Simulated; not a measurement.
# Photoemission of amorphous ZrO2, part 6 of 7

Aim: make a small model of amorphous ZrO2 and see how disorder spreads its core levels and valence spectrum.

DFT, PBEsol, plane-wave PAW, default files, scalar-relativistic.

So far. Step 5 (Dynamics at 300 K): Beyond half the shortest lattice vector, 4.1 Å, g(r) counts periodic images.

## Step 7: Valence states

The base run gives the projected DOS, from which the spectra are built.

The input, input.yaml:

```yaml
crystal:
  lattice:
    - [8.1976756588, 0.0, 0.0]
    - [0.0, 8.1976756588, 0.0]
    - [0.0, 0.0, 8.1976756588]
  atoms:
    - { symbol: Zr, position: [0.3113031813, 0.3058336097, 0.5035188731] }
    - { symbol: Zr, position: [0.3730545093, 0.8000729879, 0.5645092744] }
    - { symbol: Zr, position: [1.004148251, 0.4027429337, 0.9827529652] }
    - { symbol: Zr, position: [0.6283896, 0.8529537294, 0.877895611] }
    - { symbol: Zr, position: [0.8473780011, 0.7591496313, 0.550399292] }
    - { symbol: Zr, position: [0.5961454815, 0.9657002568, 0.2996136314] }
    - { symbol: Zr, position: [0.4547384561, 0.4960483048, 0.7966291301] }
    - { symbol: Zr, position: [0.7090738685, 0.4269826251, 0.3718208703] }
    - { symbol: Zr, position: [0.3536845932, 0.1467194922, 0.937346648] }
    - { symbol: Zr, position: [0.7418413914, 0.1589236521, 0.6625216067] }
    - { symbol: Zr, position: [0.1030602914, 0.7876879047, -0.1504440007] }
    - { symbol: Zr, position: [0.3514219792, 0.5718575383, 0.1589105556] }
    - { symbol: Zr, position: [0.906532393, 0.7178698971, 0.1725635601] }
    - { symbol: Zr, position: [0.1645696444, 0.0359439173, 0.2715467165] }
    - { symbol: O, position: [0.1194787345, 0.7965761098, 0.6065400039] }
    - { symbol: O, position: [0.4490057235, 0.3613631491, 1.0066663339] }
    - { symbol: O, position: [0.1125916965, 0.5693465959, 0.1986752823] }
    - { symbol: O, position: [0.7326370636, -0.0965884191, 0.0983088011] }
    - { symbol: O, position: [0.2156757505, 0.5657571147, 0.906941443] }
    - { symbol: O, position: [0.578748444, 0.341407509, 0.6232013701] }
    - { symbol: O, position: [0.1403624692, 0.2079255488, 1.0654446335] }
    - { symbol: O, position: [1.0940269976, -0.1140879236, 0.0714658311] }
    - { symbol: O, position: [0.4084622312, 0.0385186604, 0.1529042247] }
    - { symbol: O, position: [0.3502700984, 0.8965448585, 0.8123746118] }
    - { symbol: O, position: [0.7229213, 0.1773675214, 0.3878457319] }
    - { symbol: O, position: [0.8576604808, 0.9143406807, 0.757202654] }
    - { symbol: O, position: [0.3260391871, 0.5555324371, 0.5882650204] }
    - { symbol: O, position: [0.8682491201, 0.5198444474, 0.5298600427] }
    - { symbol: O, position: [0.6288092512, 0.9302875188, 0.5477820716] }
    - { symbol: O, position: [0.2804090268, 0.2803142399, 0.7433335123] }
    - { symbol: O, position: [0.7077578971, 0.7037319154, 0.3378377684] }
    - { symbol: O, position: [0.5112834674, 0.6667255625, 0.9943298431] }
    - { symbol: O, position: [-0.034235035, 0.8867167444, 0.3575126699] }
    - { symbol: O, position: [-0.1066664682, 0.2826252285, 0.8066455377] }
    - { symbol: O, position: [1.1114782468, 0.2396778296, 0.390323784] }
    - { symbol: O, position: [0.3903085656, 0.7707583421, 0.3171572003] }
    - { symbol: O, position: [0.3515270929, 0.0512071914, 0.4568334789] }
    - { symbol: O, position: [0.5912184171, 0.0971820973, 0.8453986056] }
    - { symbol: O, position: [0.4566683237, 0.4192034391, 0.3244586906] }
    - { symbol: O, position: [0.9086608707, 0.6466630707, -0.0750137865] }
    - { symbol: O, position: [0.8297109835, 0.4496950213, 0.1590069038] }
    - { symbol: O, position: [0.6009327213, 0.6784848431, 0.6938348062] }
kpoints:
  mp_grid: { grid: [2, 2, 2] }
scf:
  occupations: { method: fermi_dirac, width: 0.03 }
  n_extra_bands: 29
hamiltonian:
  xc: pbesol
  pseudopotentials: { kind: paw }
output:
  forces: true
  efg: { contact_densities: true }
  dos:
    projected:
      site_lists:
        Zr: [0, 1, 2, 3, 4, 5, 6, 7, 8, 9, 10, 11, 12, 13]
        O: [14, 15, 16, 17, 18, 19, 20, 21, 22, 23, 24, 25, 26, 27, 28, 29, 30, 31, 32, 33, 34, 35, 36, 37, 38, 39, 40, 41]
    de: 0.05
    e_range: [-30, 12]
    method: { smearing: { sigma: 0.15, scheme: gaussian } }
```

Run with:

```
$ dft run input.yaml --threads 8 --pin off --max-ram 40960MiB --backend cuda --events-out ev --progress --plain --runs-dir out
```

Numbers of over 12 decimals in the logs are rounded to 6 here.

The program printed:

```text
[...]
Zr: output.efg is read without spin–orbit coupling, which moves field gradients at and beside such atoms by some per cent and up to a factor of two; PAW files take it under magnetization.noncollinear and magnetization.spin_orbit
[...]
Crystal: 42 atoms, lattice volume = 550.899 Å³
Basis set: ecut = 420 eV, 10827 PW (Γ), exchange–correlation on 120×120×120 points (8 copies of the dense FFT grid, shifted against one another)
Bands: 197, of which v1, the nominal top of the filled ones, is band 168 counted from 1 (167 counted from 0)
Symmetry: 1 space group operations
[...]
k-points: 8
[...]
SCF iter   1: F=—  HF=-73570.457113 eV  |F-HF|=—  |Δ(HF+E_count)|=         —  Δρ=1.65e-2  dr2=1.28e0  ethr=1.77e-3  ⟨swp⟩=5.0  Hψ=5818  notcnv=0  defer=34
[...]
SCF iter   6: F=—  HF=-73570.167897 eV  |F-HF|=—  |Δ(HF+E_count)|=   9.58e-4  Δρ=8.01e-5  dr2=4.13e-5  ethr=6.43e-8  ⟨swp⟩=2.0  Hψ=2086  notcnv=0  defer=188
[...]
SCF iter   9: F=—  HF=-73570.168272 eV  |F-HF|=—  |Δ(HF+E_count)|=   2.02e-6  Δρ=7.72e-6  dr2=3.72e-7  ethr=4.64e-10  ⟨swp⟩=2.0  Hψ=2088  notcnv=0  defer=188
[...]
SCF iter  11: F=-73570.168272 eV  HF=-73570.168272 eV  |F-HF|=1.15e-8  |Δ(HF+E_count)|=   5.38e-8  Δρ=1.50e-6  dr2=1.71e-8  ethr=2.98e-11  ⟨swp⟩=4.0  Hψ=4318  notcnv=0
SCF 1 converged in 11 iterations: F = -73570.168272 eV  dr2 = 1.71e-8
[...]
SCF converged after 11 iterations
Free energy (F): -73570.168272 eV
[...]
```

The job ended after 4 s (1 × NVIDIA GB200 with 8 threads of Arm Neoverse V2, shared host; peak memory 1.5 GiB).

A gap read on the k-mesh alone can miss the band edges.

This step gave:

```yaml
gap_on_the_k_mesh: 3.475 eV
zero_of_energy: valence-band maximum
share_of_occupied_states_in_no_projected_shell: 0.0046 of the occupied states in the window
```

The DOS has structure finer than the step of the table below, so its rows give means over 2.5 eV, whole bins alone (the curve runs from -28.2 to 5.32 eV). Peaks (eV: height): total -25.48: 101, -15.98: 39.7, -0.58: 42.5; O 2p -0.58: 39.1; Zr 4d -16.08: 4.49, -4.18: 9.50; Zr 5s -25.78: 0.517, -16.48: 2.27, -4.58: 1.00; Zr 5p -15.68: 2.12, -1.88: 0.524.

DOS against E, zero at the valence-band maximum; means over each step; values in states/eV/cell:

```csv
E (eV),total,O 2p,Zr 4d,Zr 5s,Zr 5p,O 2s,Zr 4p
-25.0,32.7,0.747,0.157,0.140,0,0.807,30.8
-22.5,0,0,0,0,0,0,0
-20.0,0,0,0,0,0,0,0
-17.5,5.93,0.0230,0.592,0.690,0.188,4.43,0
-15.0,16.5,0.0414,1.55,0.465,0.920,13.5,0
-12.5,0,0,0,0,0,0,0
-10.0,0,0,0,0,0,0,0
-7.5,0,0,0,0,0,0,0
-5.0,11.9,8.09,3.18,0.373,0.110,0.0901,0
-2.5,36.8,29.0,6.08,0.621,0.452,0.335,0
0.0,18.5,16.9,1.10,0.0841,0.147,0.111,0
2.5,1.47,0.186,1.21,0.0271,0.00213,0.0190,0
```

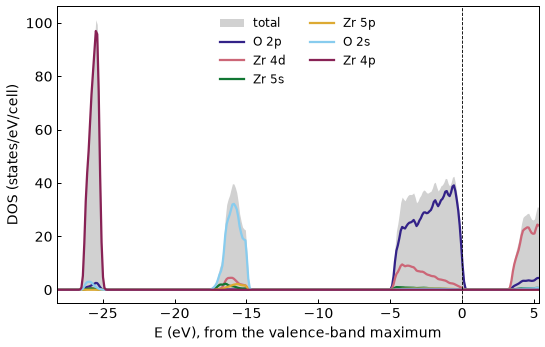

DOS against E.

Sums over each group's atoms; a table of it gives point samples, which can step over narrow peaks. The DOS of the group by E, zero at the valence-band maximum; values in states/eV:

```csv
E (eV),O: O 2p,Zr: Zr 4d,Zr: Zr 5s,Zr: Zr 5p,O: O 2s,Zr: Zr 4p
-27.5,0,0,0,0,0,0
-25.0,0.287,0.0329,0.0186,0,0.0627,2.74
-22.5,0,0,0,0,0,0
-20.0,0,0,0,0,0,0
-17.5,8.2e-4,0.00358,0.0757,0.00252,0.152,0
-15.0,0.0304,1.07,0.316,1.04,12.1,0
-12.5,0,0,0,0,0,0
-10.0,0,0,0,0,0,0
-7.5,0,0,0,0,0,0
-5.0,0.556,0.222,0.0457,0.00520,0.00629,0
-2.5,28.9,5.95,0.694,0.473,0.352,0
0.0,11.5,0.555,0.0325,0.0684,0.0559,0
2.5,0,0,0,0,0,0
5.0,3.62,21.7,0.606,0.0341,0.558,0
```

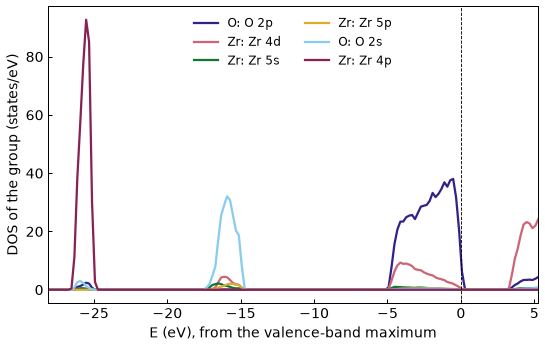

DOS of the group, plotted against E.

Simulated valence spectra by photon energy, shown to 13 eV, since a deeper line would dwarf them at some energies; the 100 % can be that line's tail at the edge; this run's widths, added to any smearing of the DOS itself: Gaussian 0.45 eV, Lorentzian 0.05 eV. The intensity by binding energy, zero at the valence-band maximum; values in % of the maximum within 13 eV:

```csv
binding energy (eV),21.2 eV,60 eV,1486.7 eV,5414.7 eV,9251.7 eV
-1,0.618,0.602,0.433,0.503,0.516
0,34.8,36.2,15.9,12.5,11.2
1,99.6,99.0,55.6,49.3,46.8
2,97.6,88.1,73.2,74.2,75.4
3,92.8,73.6,86.6,87.8,88.1
4,93.0,66.1,99.2,99.9,99.5
5,9.38,6.62,10.5,12.4,14.0
6,0.448,0.352,0.582,0.824,0.897
7,0.215,0.179,0.373,0.639,0.710
8,0.131,0.117,0.328,0.636,0.717
9,0.0897,0.0870,0.338,0.706,0.804
10,0.0656,0.0725,0.389,0.845,0.968
11,0.0502,0.0682,0.493,1.09,1.25
12,-,0.0752,0.702,1.54,1.77
```

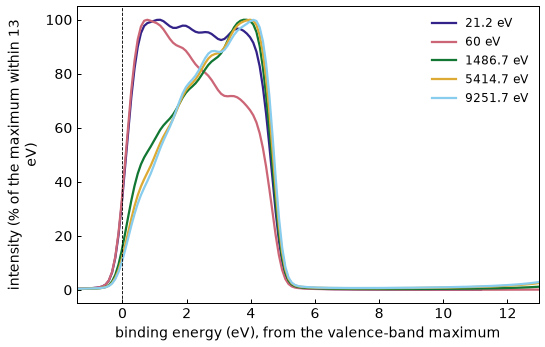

Intensity against binding energy.

Maxima picked by a test of local sharpness, so broad peaks and shoulders can be missing; peaks within 0.45 eV of a curve's cut are left out. Valence peaks, by row:

```csv
photon energy (eV),binding energy (eV),height (% of the maximum within 13 eV),main shell,its share (%)
21.2,3.601,96.71,O 2p,62.83
21.2,1.901,97.85,O 2p,79.7
21.2,1.151,100,O 2p,86.33
60,25.55,54.19,Zr 4p,85.63
60,15.9,46.75,O 2s,96.61
60,0.7507,100,O 2p,98.87
1487,25.55,3439,Zr 4p,99.01
1487,15.9,610.4,O 2s,93.23
1487,3.801,100,Zr 4d,74.6
5415,25.55,10539,Zr 4p,99.34
5415,15.9,1221,O 2s,94.31
5415,4.001,100,Zr 4d,56.98
9252,25.55,12130,Zr 4p,99.31
9252,15.9,1404,O 2s,93.53
9252,4.101,100,Zr 5s,46.01
9252,2.851,88.46,Zr 5s,42.7
```

The intensity has structure finer than the step of the table below, so its rows give means over 2 eV, whole bins alone (the curve runs from -28.2 to 1.42 eV). Peaks (eV: height): Zr L-beta2 -16.0: 31.1, -3.5: 100.0; O K -1.1: 99.9; O K, E along x -1.1: 105; O K, E along y -1.1: 98.7; O K, E along z -0.9: 97.1.

Shapes are the site's partial DOS without matrix elements, which overweights lines from ligand s bands. Intensity against emission energy less the core level's binding energy, zero at the valence-band maximum; means over each step; values in % of the unpolarised maximum:

```csv
emission energy less the core level's binding energy (eV),Zr L-beta2,O K,"O K, E along x","O K, E along y","O K, E along z"
-26,2.49,2.44,2.26,2.38,2.67
-24,1.40,0.348,0.291,0.363,0.389
-22,1.19,0.0382,0.0369,0.0382,0.0394
-20,2.14,0.0372,0.0367,0.0372,0.0377
-18,8.03,0.0619,0.0606,0.0624,0.0628
-16,26.5,0.251,0.238,0.238,0.276
-14,9.53,0.0930,0.0927,0.0917,0.0945
-12,3.36,0.111,0.111,0.111,0.111
-10,3.43,0.181,0.181,0.181,0.180
-8,6.18,0.365,0.366,0.366,0.364
-6,22.4,2.65,2.66,2.74,2.56
-4,85.4,55.6,55.6,55.2,56.0
-2,74.9,89.6,90.2,90.4,88.2
0,27.3,47.9,47.5,47.7,48.6
```

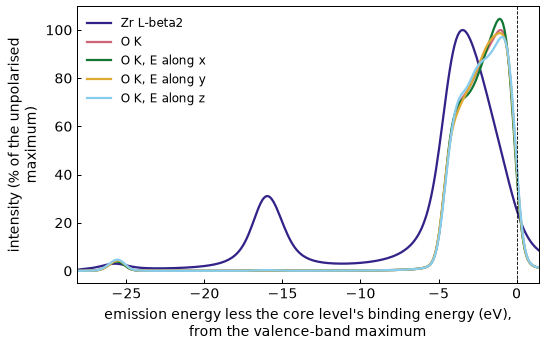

Intensity, plotted against emission energy less the core level's binding energy.

Shapes are the site's partial DOS without matrix elements, which overweights lines from ligand s bands. Emission peaks, by row:

```csv
line,energy (eV),height (%)
Zr L-beta2,-15.95,31.08
Zr L-beta2,-3.451,100
O K,-1.001,100
"O K, E along x",-1.051,104.6
"O K, E along y",-1.051,98.74
"O K, E along z",-0.9007,97.13
```

The spectra weight each projected shell by its atomic cross section (Dirac–Hartree–Slater) and angular factor, for linear light with the analyser at 10° from the polarisation. Broadening, on top of any smearing of the DOS itself: a Gaussian of 0.45 eV and a Lorentzian of 0.05 eV plus 0 times the binding energy (full widths), Fermi edge at 77 K. Curves are cut 10 eV under the photon energy, above any shell that the free atom's threshold puts out of reach, or at the lower edge of the window: 11.2 eV at 21.2 eV, 28.2 eV at 60 eV, 28.2 eV at 1486.7 eV, 28.2 eV at 5414.7 eV and 28.2 eV at 9251.7 eV. Dipole terms alone, which is rough above 3 keV; no background, satellites or final-state effects.

How the area divides among the shells (%):

```csv
shell,21.2 eV,60 eV,1486.7 eV,5414.7 eV,9251.7 eV
O 2s,0.0,14.6,19.6,14.7,14.6
O 2p,75.2,74.2,1.9,0.3,0.2
Zr 5s,0.0,0.1,0.6,1.3,2.1
Zr 4p,0.0,9.2,72.0,81.9,82.0
Zr 4d,24.7,1.9,5.7,1.6,0.9
```

The largest force component on a free atom is 0.017 eV/Å, so the atoms are at rest for these settings too.

[end of part 6 of 7]

[Logs are printed without paths, hosts, clocks, repeated set-up lines and the standing remarks that a program may print on its own settings, such as how far it seeks lower states.]

[Hosts, paths, dates, database ids (printed as entryN), source tags and the programs' standing remarks are cut or masked in the printed files.]

[Maps of the electrostatic potential energy from the program leave out the sawtooth potential of an applied field or a dipole correction, so their vacuum need not be flat; work functions include it.]
